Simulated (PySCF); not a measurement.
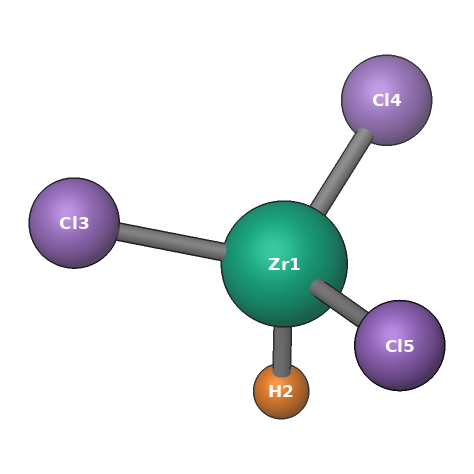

The atoms are numbered. The species is neutral and a spin singlet. Computed geometry: PBE0-D3(BJ)/def2-SVP optimisation. No frequency run is at hand to confirm it as a minimum.

**Describe the coordination of atom 1.**

Zr1 has 4 neighbours (H2 at 1.82, Cl3 at 2.32, Cl4 at 2.32, Cl5 at 2.32 Å); the arrangement is tetrahedral.

The PBE0-D3(BJ)/def2-SVP geometry optimisation behind this (5 atoms in its input) took 64 s (wall time) on one thread (processor not recorded).
